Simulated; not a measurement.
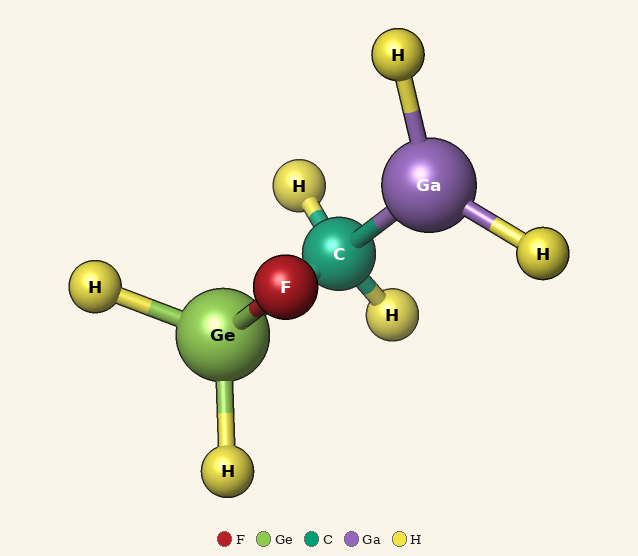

The structure as it stands in the input.

The calculation was set up as follows.

```yaml
crystal:
  periodic: [false, false, false]
  atoms:
    - {symbol: F, position_ang: [-1.336867, 0.320633, 0.974456]}
    - {symbol: Ge, position_ang: [-0.600736, 1.162310, -0.464159]}
    - {symbol: C, position_ang: [0.808815, -0.108427, -0.674705]}
    - {symbol: Ga, position_ang: [0.251457, -1.266548, 0.890964]}
    - {symbol: H, position_ang: [-1.752832, 1.181523, -1.476581]}
    - {symbol: H, position_ang: [-0.276526, 2.557591, 0.084220]}
    - {symbol: H, position_ang: [1.792642, 0.341243, -0.543893]}
    - {symbol: H, position_ang: [0.755576, -0.628842, -1.630508]}
    - {symbol: H, position_ang: [-0.616497, -2.533663, 0.580148]}
    - {symbol: H, position_ang: [0.974958, -1.025829, 2.260057]}
basis:
  gaussian: {orbitals: "6-31G*"}
hamiltonian: {xc: {name: r2SCAN}}
correlation: {method: rpa}
md: {timestep: 0.5 fs, n_steps: 50, ensemble: nvt_nose_hoover, temperature: 1000, initial_velocities: maxwell_boltzmann, seed: 745}
```

Command:

```sh
dft run in.yaml --threads 4 --pin off --events-out ev --progress --plain --max-ram 10444MiB
```

Result:

```
Error: forces are implemented only for Hartree–Fock and Kohn–Sham states of molecules, for MP2, coupled cluster and FCI on these and for active spaces without a correction or with SC-NEVPT2: ask for no forces
```

The program refused the input.

Cost: the run behind this (10 atoms in its input) lasted 0.05 s of wall time on 4 threads of Arm Neoverse V1. The host was shared with other jobs. The program was a development build.
